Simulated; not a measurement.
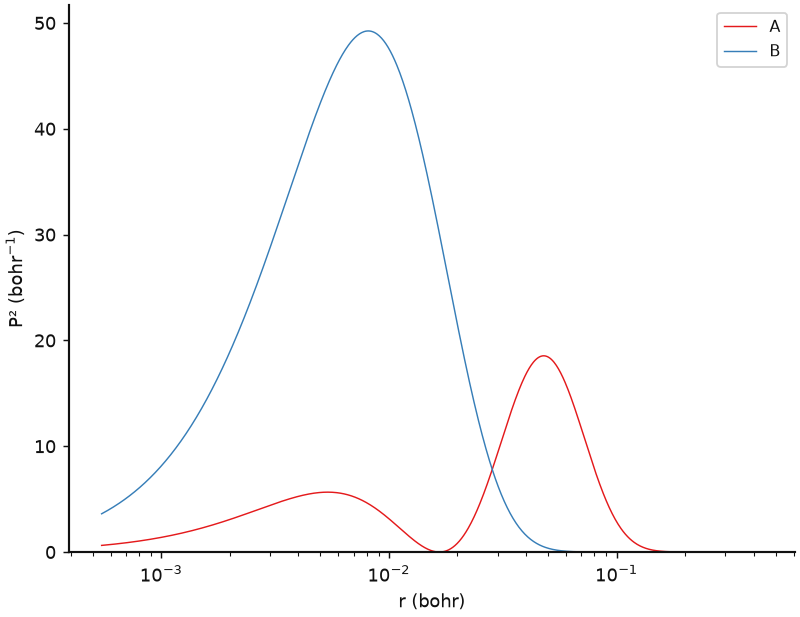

System: the U⁸³⁺ ion, configuration [He] 2s2 2p5 (2p1/2: 2, 2p3/2: 3). Method: Dirac Kohn-Sham, PBEsol, spin-unpolarised, spherical densities, point nucleus; computed with the in-house radial solver.

The plot shows the radial probability densities P² (large components) of 1s and 2s.

Question: Which curve belongs to which orbital?

Answer: A is 2s; B is 1s. 1s: outer maximum at 0.00811 bohr, ⟨r⟩ = 0.0136 bohr, 0 nodes, eigenvalue −125.0 keV; 2s: outer maximum at 0.0480 bohr, ⟨r⟩ = 0.0555 bohr, 1 node, eigenvalue −30.12 keV.

Timing: the run behind this needed 0.07 s (wall time) on one thread (processor not recorded).
